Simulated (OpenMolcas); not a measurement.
# One shape, several levels: C2F4O (trifluoroacetyl fluoride)

We compute a comparison of 6 runs (HF/3-21G, B3LYP/cc-pVDZ, BHLYP/cc-pVDZ, M06-2X/cc-pVDZ, PBE/cc-pVDZ, B3LYP/6-31G*) of C2F4O (trifluoroacetyl fluoride). 

The calculation is run with OpenMolcas 26.06.

1 further run of the same task is left out (set aside as unsound or not needed).

## Step 1: The system as given

The species is C2F4O (7 atoms), meant as a singlet with charge 0. As SMILES, `O=C(F)C(F)(F)F`. The C4–F7 distance was set to 1.714 Å, away from the relaxed value.

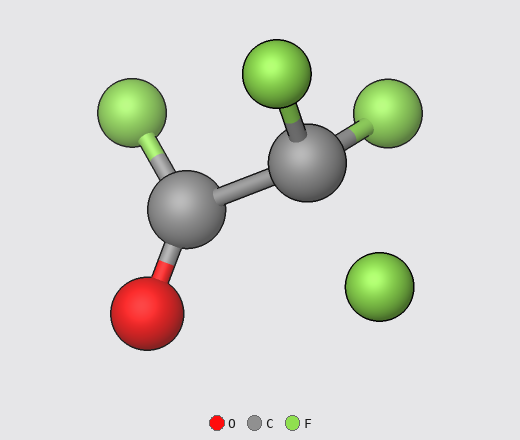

The structure, seen from a chosen angle (oxygen red, carbon grey, fluorine green).

## Step 2: A single-point energy at HF/3-21G (run 1)

File test.input:

```
>>> EXPORT MOLCAS_PRINT=2

&GATEWAY
  BasLib=$CurrDir
  Coord
  7
  angstrom
  O        0.697396      -1.519693       0.795152
  C       -0.274804      -0.921633       0.529162
  F       -1.500624      -1.324533       0.833872
  C       -0.345634       0.428327      -0.212428
  F       -1.061664       0.294747      -1.324728
  F       -0.928114       1.338057       0.562842
  F        1.230750       0.963590      -0.619810
  Basis=3-21G
  Group=NoSym

&SEWARD

&SCF
  Thresholds=1e-10 1e-07 1e-07 1e-05
  PrOrbitals=0
```

The basis set 3-21G is read from a file made from the Basis Set Exchange's data (not shown).

Command:

```console
export MOLCAS_MEM=1860
pymolcas test.input > test.log
```

Log:

```text
--- Start Module: gateway ---
[...]
--- Stop Module: gateway /rc=_RC_ALL_IS_WELL_ ---
--- Start Module: seward ---
[...]
      Basis functions           63
--- Stop Module: seward /rc=_RC_ALL_IS_WELL_ ---
--- Start Module: scf ---
[...]
       Convergence after  16 Iterations
[...]
::    Total SCF energy                               -545.2870929381
[...]
      Total spin, S                                     0.0000000000
[...]
      Total electronic charge=   56.000000
      Total            charge=   -0.000000
[...]
      Dipole Moment (debye):
      Origin of the operator (angstrom)=   -0.3381   -0.0523    0.0527
                   X= -1.4913E+00               Y= -1.3207E-01               Z=  1.7559E-01           Total=  1.5074E+00
      Quadrupole Moment (debye*angstrom):
[...]
--- Stop Module: scf /rc=_RC_ALL_IS_WELL_ ---
[...]
```

Run time: 2.2 s. Hardware: 1 thread of Intel Xeon 6975P-C (Granite Rapids), shared host; peak memory 0.4 GiB.

## Step 3: A single-point energy at B3LYP/cc-pVDZ (run 2)

File job.inp:

```
* C2F4O Kohn-Sham DFT

&GATEWAY
 BasLib=$CurrDir
 Coord
 7
 bohr
 O      1.31788744    -2.87180356     1.50261951
 C     -0.51930430    -1.74163396     0.99997126
 F     -2.83576838    -2.50300461     1.57578970
 C     -0.65315360     0.80942072    -0.40143074
 F     -2.00625420     0.55699111    -2.50337311
 F     -1.75388127     2.52856127     1.06361723
 F      2.32578043     1.82092120    -1.17127115
 Basis=cc-pVDZ
 Group=NoSym

&SEWARD
 GridInput
 Grid=UltraFine
 End of Grid

&SCF
 KSDFT=B3LYP
 Thresholds=1e-10 1e-07 1e-07 1e-05
 PrOrbitals=1 2
```

The basis set cc-pVDZ is read from a file made from the Basis Set Exchange's data (not shown).

Command:

```console
export MOLCAS_MEM=1860
pymolcas job.inp > job.log
```

Log:

```text
--- Start Module: gateway ---
[...]
--- Stop Module: gateway /rc=_RC_ALL_IS_WELL_ ---
--- Start Module: seward ---
[...]
      Basis functions           98
--- Stop Module: seward /rc=_RC_ALL_IS_WELL_ ---
[...]
--- Start Module: scf ---
[...]
       Convergence after  18 Iterations
[...]
::    Total KS-DFT energy                            -550.7726321984
[...]
      Total spin, S                                     0.0000000000
[...]
      Total electronic charge=   56.000000
      Total            charge=   -0.000000
[...]
      Dipole Moment (debye):
      Origin of the operator (angstrom)=   -0.3381   -0.0523    0.0527
                   X= -1.9597E+00               Y= -1.4303E-01               Z=  2.1454E-01           Total=  1.9766E+00
      Quadrupole Moment (debye*angstrom):
[...]
--- Stop Module: scf /rc=_RC_ALL_IS_WELL_ ---
[...]
```

Wall time 27 s (1 thread of Intel Xeon 6975P-C (Granite Rapids), shared host); peak memory 0.55 GiB.

Run 3 isn't shown in full; the table further down has it.

## Step 4: A single-point energy at M06-2X/cc-pVDZ (run 4)

File calc.input:

```
* C2F4O Kohn-Sham DFT
>>> EXPORT MOLCAS_PRINT=2

&GATEWAY
 BasLib
 $CurrDir
 Coord
 7
 angstrom
 O        0.697396      -1.519693       0.795152
 C       -0.274804      -0.921633       0.529162
 F       -1.500624      -1.324533       0.833872
 C       -0.345634       0.428327      -0.212428
 F       -1.061664       0.294747      -1.324728
 F       -0.928114       1.338057       0.562842
 F        1.230750       0.963590      -0.619810
 Basis
 cc-pVDZ
 Group
 NoSym

&SEWARD
 GridInput
 Grid=UltraFine
 End of Grid

&SCF
 KSDFT
 M062X
 Thresholds
 1e-10 1e-07 1e-07 1e-05
 PrOrbitals
 1 1
```

The basis set cc-pVDZ is read from a file made from the Basis Set Exchange's data (not shown).

Command:

```console
export MOLCAS_MEM=1860
pymolcas calc.input > calc.log
```

Log:

```text
--- Start Module: gateway ---
[...]
--- Stop Module: gateway /rc=_RC_ALL_IS_WELL_ ---
--- Start Module: seward ---
[...]
      Basis functions           98
--- Stop Module: seward /rc=_RC_ALL_IS_WELL_ ---
[...]
--- Start Module: scf ---
[...]
       Convergence after  15 Iterations
[...]
::    Total KS-DFT energy                            -550.5985913772
[...]
      Total spin, S                                     0.0000000000
[...]
      Total electronic charge=   56.000000
      Total            charge=   -0.000000
[...]
      Dipole Moment (debye):
      Origin of the operator (angstrom)=   -0.3381   -0.0523    0.0527
                   X= -1.9203E+00               Y= -1.9342E-01               Z=  2.3974E-01           Total=  1.9449E+00
      Quadrupole Moment (debye*angstrom):
[...]
--- Stop Module: scf /rc=_RC_ALL_IS_WELL_ ---
[...]
```

Wall time 32 s (1 thread of Intel Xeon 6975P-C (Granite Rapids), shared host); peak memory 0.55 GiB.

Run 5 isn't shown in full; the table further down has it.

## Step 5: A single-point energy at B3LYP/6-31G(d) (Cartesian functions) (run 6)

calc.input, as its differences from that of step 4:

```diff
@@ -1,4 +1 @@
-* C2F4O Kohn-Sham DFT
->>> EXPORT MOLCAS_PRINT=2
-
 &GATEWAY
@@ -17,3 +14,3 @@
  Basis
- cc-pVDZ
+ 6-31Gs
  Group
@@ -28,3 +25,3 @@
  KSDFT
- M062X
+ B3LYP
  Thresholds
@@ -32,2 +29,2 @@
  PrOrbitals
- 1 1
+ 0
```

The basis set 6-31G* is read from a file made from the Basis Set Exchange's data (not shown).

Command:

```console
export MOLCAS_MEM=1860
pymolcas calc.input > calc.log
```

Log:

```text
--- Start Module: gateway ---
[...]
--- Stop Module: gateway /rc=_RC_ALL_IS_WELL_ ---
--- Start Module: seward ---
[...]
      Basis functions          105
--- Stop Module: seward /rc=_RC_ALL_IS_WELL_ ---
[...]
--- Start Module: scf ---
[...]
       Convergence after  17 Iterations
[...]
::    Total KS-DFT energy                            -550.7323940844
[...]
      Total spin, S                                     0.0000000000
[...]
      Total electronic charge=   56.000000
      Total            charge=   -0.000000
[...]
      Dipole Moment (debye):
      Origin of the operator (angstrom)=   -0.3381   -0.0523    0.0527
                   X= -2.0383E+00               Y= -3.5879E-02               Z=  1.6039E-01           Total=  2.0449E+00
      Quadrupole Moment (debye*angstrom):
[...]
--- Stop Module: scf /rc=_RC_ALL_IS_WELL_ ---
[...]
```

Run time: 27 s. Hardware: 1 thread of Intel Xeon 6975P-C (Granite Rapids), shared host; peak memory 0.6 GiB.

## Step 6: Overview of the runs

| run | level | integration grid | Cartesian functions | energy (Eh) | dipole moment (D) | HOMO energy (eV) | LUMO energy (eV) | wall time |
| --- | --- | --- | --- | --- | --- | --- | --- | --- |
| 1 | HF/3-21G | – | no | -545.287093 | 1.51 | -14.70 | 2.28 | 2.2 s |
| 2 | B3LYP/cc-pVDZ | UltraFine | no | -550.772632 | 1.98 | -9.69 | -2.05 | 27 s |
| 3 | BHLYP/cc-pVDZ | UltraFine | no | -550.539936 | 1.98 | -11.90 | -0.64 | 23 s |
| 4 | M06-2X/cc-pVDZ | UltraFine | no | -550.598591 | 1.94 | -11.81 | -0.71 | 32 s |
| 5 | PBE/cc-pVDZ | UltraFine | no | -550.256123 | 2.02 | -8.05 | -2.81 | 35 s |
| 6 | B3LYP/6-31G* (Cartesian functions) | UltraFine | yes | -550.732394 | 2.04 | -9.62 | -1.96 | 27 s |

## Step 7: Results

| quantity | value |
| --- | --- |
| run 6: total energy | -550.73239 Eh |
| run 6: dipole moment | 2.04 D |
| run 6: HOMO energy | -9.62 eV |
| run 6: LUMO energy | -1.96 eV |
| run 6: HOMO–LUMO gap | 7.65 eV |

**Reading.** The dipole moment (its size) runs from 1.51 D (HF/3-21G) to 2.04 D (B3LYP/6-31G*). The two ends differ in method and basis. The HOMO–LUMO gap runs from 5.24 eV (PBE/cc-pVDZ) to 16.98 eV (HF/3-21G). Totals of different functionals can't be ranked against each other. All runs together took 2.4 min, the longest 35 s.
